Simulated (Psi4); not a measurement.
# Single-point calculation, with input and output: Si₂H₄F₂

Si₂H₄F₂, SMILES F[SiH2][SiH2]F, computed with MP2/6-311+G**, RHF (Psi4 1.11).

The geometry comes from this level: PBE0-D4/def2-TZVP.

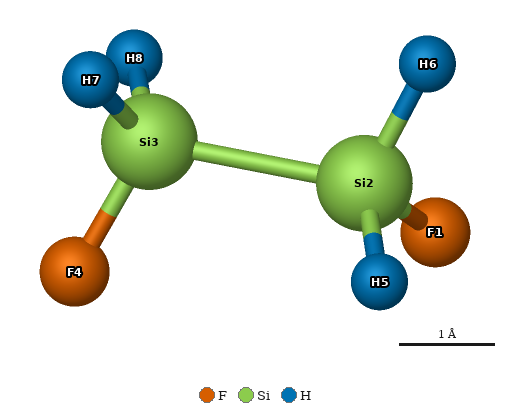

The structure (ball-and-stick view, seen at a tilt; atoms are numbered from 1 in the order of the input).

Input (f2h4si2.inp):
```
memory 1600 MB

molecule mol {
  0 1
  F     -1.934800     1.205800    -0.274500
  Si    -0.357800     1.128100     0.012400
  Si     0.358600    -1.109600     0.044100
  F      0.281000    -1.742000    -1.428800
  H      0.340100     1.914200    -1.037000
  H     -0.099800     1.743700     1.341600
  H      1.774800    -1.164000     0.495400
  H     -0.477100    -1.941900     0.946800
  units angstrom
  symmetry c1
}

set {
  basis              6-311+G**
  reference          rhf
  scf_type           df
  num_frozen_docc    12
  damping_percentage 30
}

energy('mp2')
```

Machine: 1 thread of Intel Xeon @ 2.50GHz (Skylake/Cascade Lake), 12 GiB of memory available, shared host.

Command:
```bash
psi4 -i f2h4si2.inp -o f2h4si2.out -n 1
```

Log:
```
Psi4 1.11 release

   => Loading Basis Set <=

    Name: 6-311+G**
    Role: ORBITAL
    Keyword: BASIS

         ---------------------------------------------------------
                                   SCF
                              RHF Reference
                        1 Threads,   1525 MiB Core
         ---------------------------------------------------------

  ==> Geometry <==

    Molecular point group: c1
    Full point group: C1

    Geometry (in Angstrom), charge = 0, multiplicity = 1:

       Center              X                  Y                   Z               Mass
    ------------   -----------------  -----------------  -----------------  -----------------
         F           -1.630181243090     1.298807439956     0.021664877010    18.998403162730
         SI          -0.053181243090     1.221107439956     0.308564877010    27.976926534650
         SI           0.663218756910    -1.016592560044     0.340264877010    27.976926534650
         F            0.585618756910    -1.648992560044    -1.132635122990    18.998403162730
         H            0.644718756910     2.007207439956    -0.740835122990     1.007825032230
         H            0.204818756910     1.836707439956     1.637764877010     1.007825032230
         H            2.079418756910    -1.070992560044     0.791564877010     1.007825032230
         H           -0.172481243090    -1.848892560044     1.242964877010     1.007825032230

  Running in c1 symmetry.

  Rotational constants: A =      0.29084  B =      0.07165  C =      0.06496 [cm^-1]
  Rotational constants: A =   8719.22152  B =   2147.97408  C =   1947.59287 [MHz]
  Nuclear repulsion =  221.605031983874795

  Charge       = 0
  Multiplicity = 1
  Electrons    = 50
  Nalpha       = 25
  Nbeta        = 25

  ==> Algorithm <==

  SCF Algorithm Type is DF.
  DIIS enabled.
  MOM disabled.
  Fractional occupation disabled.
  Guess Type is SAD.
  Energy threshold   = 1.00e-08
  Density threshold  = 1.00e-08
  Integral threshold = 1.00e-12

  ==> Primary Basis <==

  Basis Set: 6-311+G**
    Blend: 6-311+G**
    Number of shells: 64
    Number of basis functions: 128
    Number of Cartesian functions: 132
    Spherical Harmonics?: true
    Max angular momentum: 2

   => Loading Basis Set <=

    Name: (6-311+G** AUX)
    Role: JKFIT
    Keyword: DF_BASIS_SCF

  ==> Integral Setup <==

  DFHelper Memory: AOs need 0.076 GiB; user supplied 1.118 GiB.
  SCF_SUBTYPE=INCORE selected. In-core MEM_DF algorithm will be used.
  Using in-core AOs.

  ==> MemDFJK: Density-Fitted J/K Matrices <==

    J tasked:                   Yes
    K tasked:                   Yes
    wK tasked:                   No
    Memory [MiB]:              1144
    Algorithm:                 Core
    Schwarz Cutoff:           1E-12
    Mask sparsity (%):       7.9346
    Fitting Condition:        1E-10

   => Auxiliary Basis Set <=

  Basis Set: (6-311+G** AUX)
    Blend: HEAVY-AUG-CC-PVTZ-JKFIT
    Number of shells: 184
    Number of basis functions: 620
    Number of Cartesian functions: 762
    Spherical Harmonics?: true
    Max angular momentum: 4

  Minimum eigenvalue in the overlap matrix is 1.0262201637E-03.
  Reciprocal condition number of the overlap matrix is 1.4375938273E-04.
    Using symmetric orthogonalization.

  ==> Pre-Iterations <==

  SCF Guess: Superposition of Atomic Densities via on-the-fly atomic UHF (no occupation information).

   -------------------------
    Irrep   Nso     Nmo
   -------------------------
     A        128     128
   -------------------------
    Total     128     128
   -------------------------

  ==> Iterations <==

                           Total Energy        Delta E     RMS |[F,P]|

   @DF-RHF iter SAD:  -778.24695679877891   -7.78247e+02   0.00000e+00
   @DF-RHF iter   1:  -779.15509625433015   -9.08139e-01   3.77019e-03 DIIS/ADIIS
   @DF-RHF iter   2:  -779.22167486475109   -6.65786e-02   2.40165e-03 DIIS/ADIIS/DAMP=30%
   @DF-RHF iter   3:  -778.98530451530485    2.36370e-01   4.23628e-04 DIIS/ADIIS/DAMP=30%
   @DF-RHF iter   4:  -779.21127913055284   -2.25975e-01   4.43515e-04 DIIS/ADIIS/DAMP=30%
   @DF-RHF iter   5:  -779.20788263049167    3.39650e-03   1.02882e-04 DIIS/ADIIS/DAMP=30%
   @DF-RHF iter   6:  -779.23725012641842   -2.93675e-02   5.84461e-05 DIIS/DAMP=30%
   @DF-RHF iter   7:  -779.24538071049926   -8.13058e-03   3.75919e-05 DIIS/DAMP=30%
   @DF-RHF iter   8:  -779.24645687314421   -1.07616e-03   1.96793e-05 DIIS/DAMP=30%
   @DF-RHF iter   9:  -779.24752043852266   -1.06357e-03   8.28981e-06 DIIS/DAMP=30%
   @DF-RHF iter  10:  -779.24835419022304   -8.33752e-04   2.76637e-06 DIIS/DAMP=30%
   @DF-RHF iter  11:  -779.24892356814212   -5.69378e-04   1.15077e-06 DIIS/DAMP=30%
   @DF-RHF iter  12:  -779.24913670746366   -2.13139e-04   6.56651e-07 DIIS/DAMP=30%
   @DF-RHF iter  13:  -779.24919069886778   -5.39914e-05   2.47210e-07 DIIS/DAMP=30%
   @DF-RHF iter  14:  -779.24923625814267   -4.55593e-05   5.71856e-08 DIIS/DAMP=30%
   @DF-RHF iter  15:  -779.24925562687133   -1.93687e-05   5.54253e-08 DIIS/DAMP=30%
   @DF-RHF iter  16:  -779.24924789613397    7.73074e-06   5.04578e-08 DIIS/DAMP=30%
   @DF-RHF iter  17:  -779.24924829707766   -4.00944e-07   4.28093e-08 DIIS/DAMP=30%
   @DF-RHF iter  18:  -779.24924397983602    4.31724e-06   6.87662e-09 DIIS/DAMP=30%
   @DF-RHF iter  19:  -779.24924704812634   -3.06829e-06   3.21523e-09 DIIS/DAMP=30%
   @DF-RHF iter  20:  -779.24924750993262   -4.61806e-07   6.09689e-09 DIIS/DAMP=30%
   @DF-RHF iter  21:  -779.24924813400855   -6.24076e-07   3.89220e-09 DIIS/DAMP=30%
   @DF-RHF iter  22:  -779.24924821530010   -8.12915e-08   2.05042e-09 DIIS/DAMP=30%
   @DF-RHF iter  23:  -779.24924797802407    2.37276e-07   2.70801e-09 DIIS/DAMP=30%
   @DF-RHF iter  24:  -779.24924801887278   -4.08487e-08   2.49105e-09 DIIS/DAMP=30%
   @DF-RHF iter  25:  -779.24924823543950   -2.16567e-07   1.39726e-09 DIIS/DAMP=30%
   @DF-RHF iter  26:  -779.24924809196523    1.43474e-07   1.53998e-09 DIIS/DAMP=30%
   @DF-RHF iter  27:  -779.24924805573232    3.62329e-08   1.19172e-09 DIIS/DAMP=30%
   @DF-RHF iter  28:  -779.24924805315698    2.57535e-09   8.80881e-10 DIIS/DAMP=30%
  Energy and wave function converged.

  ==> Post-Iterations <==

    Orbital Energies [Eh]
    ---------------------

    Doubly Occupied:

       1A    -68.833732     2A    -68.833724     3A    -26.291801
       4A    -26.291788     5A     -6.177230     6A     -6.177104
       7A     -4.285468     8A     -4.285350     9A     -4.283797
      10A     -4.283505    11A     -4.283471    12A     -4.283166
      13A     -1.594174    14A     -1.593639    15A     -0.800843
      16A     -0.760851    17A     -0.678188    18A     -0.675882
      19A     -0.673221    20A     -0.669430    21A     -0.654866
      22A     -0.608029    23A     -0.502691    24A     -0.496028
      25A     -0.425065

    Virtual:

      26A      0.053995    27A      0.061492    28A      0.064870
      29A      0.066069    30A      0.088949    31A      0.094432
      32A      0.097461    33A      0.123432    34A      0.127265
      35A      0.143029    36A      0.174467    37A      0.196214
      38A      0.198768    39A      0.226734    40A      0.229954
      41A      0.320440    42A      0.346815    43A      0.352526
      44A      0.367580    45A      0.370691    46A      0.374981
      47A      0.381054    48A      0.395311    49A      0.411651
      50A      0.421358    51A      0.434364    52A      0.455926
      53A      0.467299    54A      0.531306    55A      0.534234
      56A      0.555990    57A      0.573232    58A      0.602111
      59A      0.692923    60A      0.720286    61A      0.750420
      62A      0.763129    63A      0.821922    64A      0.877115
      65A      0.890144    66A      1.053454    67A      1.071051
      68A      1.144117    69A      1.181815    70A      1.212350
      71A      1.398617    72A      1.410541    73A      1.437800
      74A      1.451695    75A      1.512206    76A      1.536096
      77A      1.553585    78A      1.578035    79A      1.588524
      80A      1.588715    81A      1.660822    82A      1.663569
      83A      1.689821    84A      1.693785    85A      1.772413
      86A      1.789896    87A      1.794862    88A      1.844643
      89A      1.893975    90A      1.910422    91A      2.215785
      92A      2.247180    93A      2.282430    94A      2.322153
      95A      2.383481    96A      2.393791    97A      2.905150
      98A      2.924261    99A      2.952161   100A      3.003527
     101A      4.214580   102A      4.217406   103A      4.217883
     104A      4.219286   105A      4.265398   106A      4.276663
     107A      4.281381   108A      4.284017   109A      4.600129
     110A      4.602443   111A      6.102365   112A      6.147423
     113A      6.950719   114A      6.954427   115A      6.965146
     116A      6.972007   117A      6.993959   118A      7.002306
     119A     12.190704   120A     12.264517   121A     12.269560
     122A     12.271142   123A     12.316407   124A     12.333370
     125A     68.773914   126A     68.777895   127A    143.856836
     128A    143.916206

    Final Occupation by Irrep:
              A
    DOCC [    25 ]
    NA   [    25 ]
    NB   [    25 ]

  @DF-RHF Final Energy:  -779.24924805315698

   => Energetics <=

    Nuclear Repulsion Energy =            221.6050319838747953
    One-Electron Energy =               -1524.8224724695305667
    Two-Electron Energy =                 523.9681924324987676
    Total Energy =                       -779.2492480531569754

Computation Completed

Properties will be evaluated at   0.000000,   0.000000,   0.000000 [a0]

Properties computed using the SCF density matrix

 Multipole Moments:

 ------------------------------------------------------------------------------------
     Multipole            Electronic (a.u.)      Nuclear  (a.u.)        Total (a.u.)
 ------------------------------------------------------------------------------------

 L = 1.  Multiply by 2.5417464519 to convert [e a0] to [Debye]
 Dipole X            :         -2.9229950            3.5828033            0.6598083
 Dipole Y            :         -0.9797802            1.2010570            0.2212768
 Dipole Z            :         -3.1083814            3.8103377            0.7019563
 Magnitude           :                                                    0.9884599

 ------------------------------------------------------------------------------------

	total time  =          5 seconds =       0.08 minutes

  //>>>>>>>>>>>>>>>>>>>>>>>>>>>>>>>>>>>//
  //               DFMP2               //
  //<<<<<<<<<<<<<<<<<<<<<<<<<<<<<<<<<<<//

   => Loading Basis Set <=

    Name: (6-311+G** AUX)
    Role: RIFIT
    Keyword: DF_BASIS_MP2

	 --------------------------------------------------------
	                          DF-MP2
	      2nd-Order Density-Fitted Moller-Plesset Theory
	              RMP2 Wavefunction,   1 Threads

	 --------------------------------------------------------

   => Auxiliary Basis Set <=

  Basis Set: (6-311+G** AUX)
    Blend: HEAVY-AUG-CC-PVTZ-RI
    Number of shells: 170
    Number of basis functions: 626
    Number of Cartesian functions: 794
    Spherical Harmonics?: true
    Max angular momentum: 4

	 --------------------------------------------------------
	                 NBF =   128, NAUX =   626
	 --------------------------------------------------------
	   CLASS    FOCC     OCC    AOCC    AVIR     VIR    FVIR
	   PAIRS      12      25      13     103     103       0
	 --------------------------------------------------------

	-----------------------------------------------------------
	 ==================> DF-MP2 Energies <====================
	-----------------------------------------------------------
	 Reference Energy          =    -779.2492480531569754 [Eh]
	 Singles Energy            =      -0.0000000000000000 [Eh]
	 Same-Spin Energy          =      -0.1457733235223684 [Eh]
	 Opposite-Spin Energy      =      -0.4660366199226599 [Eh]
	 Correlation Energy        =      -0.6118099434450284 [Eh]
	 Total Energy              =    -779.8610579966019714 [Eh]
	-----------------------------------------------------------
	 ================> DF-SCS-MP2 Energies <==================
	-----------------------------------------------------------
	 SCS Same-Spin Scale       =       0.3333333333333333 [-]
	 SCS Opposite-Spin Scale   =       1.2000000000000000 [-]
	 SCS Same-Spin Energy      =      -0.0485911078407895 [Eh]
	 SCS Opposite-Spin Energy  =      -0.5592439439071918 [Eh]
	 SCS Correlation Energy    =      -0.6078350517479812 [Eh]
	 SCS Total Energy          =    -779.8570831049049730 [Eh]
	-----------------------------------------------------------

	total time  =          1 seconds =       0.02 minutes

    Psi4 run time: 0:00:05.80
```

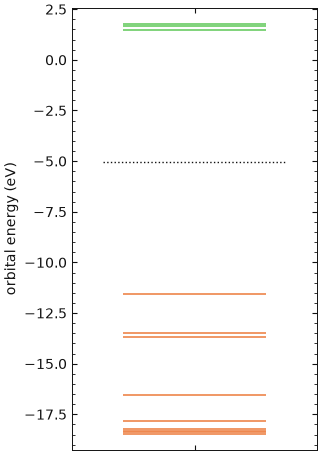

Orbital energies near the frontier (SCF reference); the dotted line parts filled from empty levels, and levels within 0.02 eV of each other stand side by side. Highest filled −11.57 eV, lowest empty 1.47 eV, 13.04 eV apart.

Results in brief:

- outcome: converged
- total energy: −779.861058 hartree
- SCF energy: −779.249248 hartree
- MP2 energy: −779.861058 hartree
- correlation energy: −0.611810 hartree
- basis functions: 128
- HOMO of the SCF reference: −11.57 eV
- LUMO of the SCF reference: 1.47 eV
- wall time: 8.1 s
- peak memory: 0.28 GiB
